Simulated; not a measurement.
F$_{2}$H$_{3}$NOSi

| atom | x (Å) | y (Å) | z (Å) |
| --- | --- | --- | --- |
| Si | -0.1762 | -0.1475 | 0.0060 |
| O | -0.3949 | -0.3672 | 1.6782 |
| H | -0.3512 | 0.3696 | 2.3204 |
| F | 1.4319 | 0.0864 | -0.4638 |
| F | -0.8818 | 1.3308 | -0.4368 |
| N | -0.8163 | -1.5601 | -0.7350 |
| H | -1.4497 | -2.1654 | -0.2231 |
| H | -0.5920 | -1.8514 | -1.6792 |

Level of theory: RKS PBE-D4/6-31G.

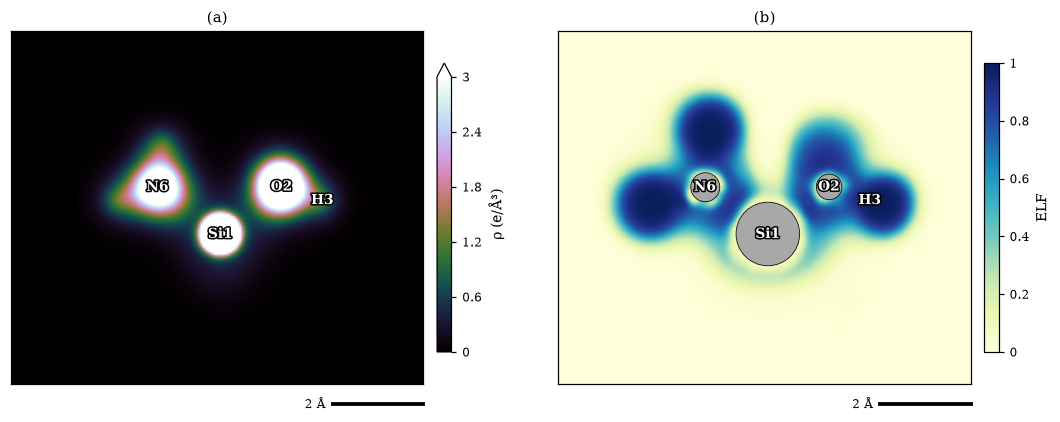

Figure 1. (a) electron density; (b) electron localisation function on the plane of atoms O2, Si1 and N6. Grey discs cover the atomic cores in the ELF map.

Q: What does the map show?

A:
- The section cuts through Si, O, H and N sites.
- Si–O (1.70 Å): ρ at the midpoint is about 0.86 e/Å³; the ELF peaks at about 0.85 between the atoms (a polar covalent bond).
- Si–N (1.72 Å): ρ at the midpoint is about 0.96 e/Å³; the ELF peaks at about 0.85 between the atoms (a polar covalent bond).
- O–H (0.98 Å): ρ is about 3.4 e/Å³ halfway; the ELF climbs to about 1 towards the hydrogen, as it does in any bond to H: an ordinary covalent bond to hydrogen.
- The ELF also peaks beside O2, away from the bonds: lone-pair regions.

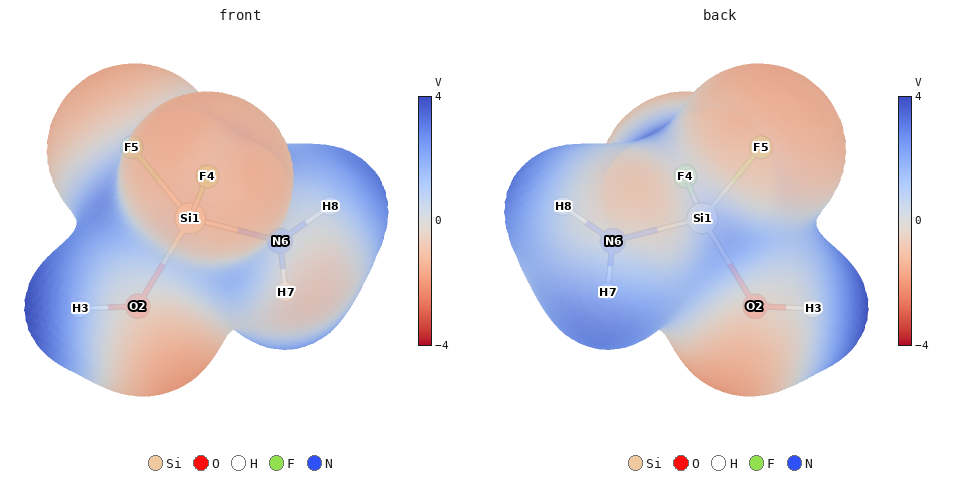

Figure 2. The electrostatic potential painted on the density surface at 0.004 e/bohr³, seen from the front and from behind; the colour scale runs from red (negative) to blue (positive).

Q: Which sites attract a positive test charge, and which a negative one?

A: A positive charge is drawn to the negative regions and a negative charge to the positive ones. The most negative region (about −1.7 V, or −39 kcal/mol for a unit charge) lies over O2, the most positive (about +3.8 V, or +88 kcal/mol for a unit charge) over H3. O2 is a likely acceptor of a hydrogen bond.

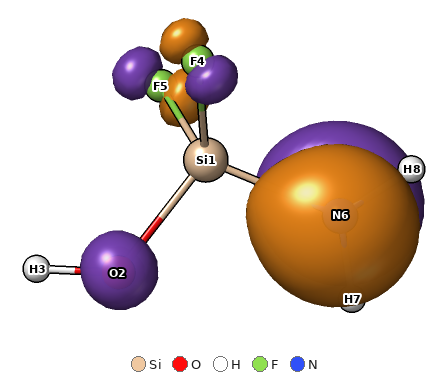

Figure 3. One frontier orbital at ±0.15 Å⁻³ᐟ² (orange and purple are the two phases), seen across its widest extent.

Q: Which orbital is it: HOMO or LUMO?

A: The HOMO, at −6.62 eV. It lies mainly on N6 (about 70 %); largely a lone pair of N6.

Timing: the PBE-D4/6-31G relaxation behind this (8 atoms in its input) needed 73 s of wall time on one thread of AMD EPYC 7R43 (Zen 3), with a peak memory of 0.16 GiB. Command: `dft run input.yaml --threads 1 --pin off --max-ram 2048MiB --backend cpu --events-out ev --progress --plain --runs-dir out`. The host was shared, so the time is rough. The program was a development build.
